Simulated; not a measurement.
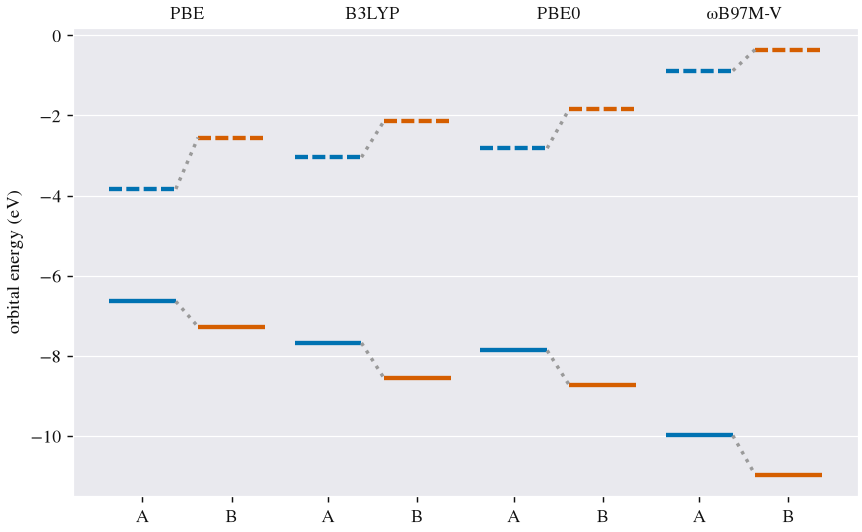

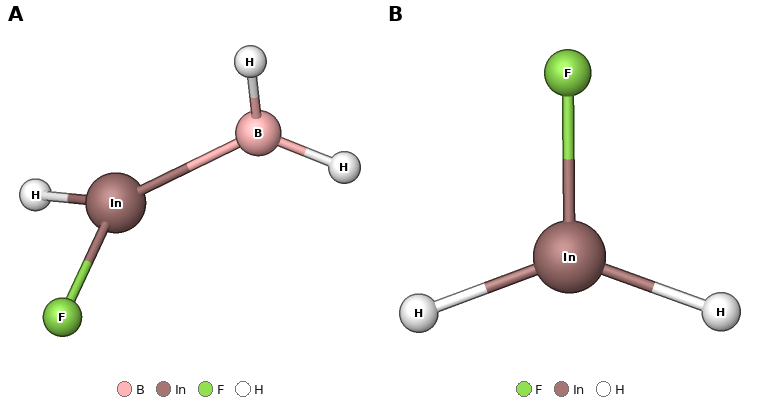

One change: A, InBH₃F (SMILES [BH2][InH][F]), becomes B, InH₂F (SMILES [F][InH2]). BH₂ on In is replaced by H. HOMO (solid) and LUMO (dashed) computed in def2-TZVPP at PBE0-D4/def2-TZVP geometries, both minima by their frequencies, gas phase.

Question: What does the change do to HOMO and LUMO?

Answer: PBE: the HOMO falls by 0.64 eV, the LUMO rises by 1.28 eV, and the separation goes from 2.81 to 4.73 eV. B3LYP: the HOMO falls by 0.87 eV, the LUMO rises by 0.89 eV, and the separation goes from 4.64 to 6.40 eV. PBE0: the HOMO falls by 0.87 eV, the LUMO rises by 0.99 eV, and the separation goes from 5.05 to 6.91 eV. ωB97M-V: the HOMO falls by 0.98 eV, the LUMO rises by 0.53 eV, and the separation goes from 9.11 to 10.61 eV.

Question: Do the functionals agree on the effect?

Answer: They agree on the direction for both levels; the HOMO shift lies between −0.98 and −0.64 eV and the LUMO shift between 0.53 and 1.28 eV, while the separations themselves differ by up to 6.3 eV between functionals.

Caveats: core potentials past krypton; spin-orbit coupling is left out, and with In it can shift these values.
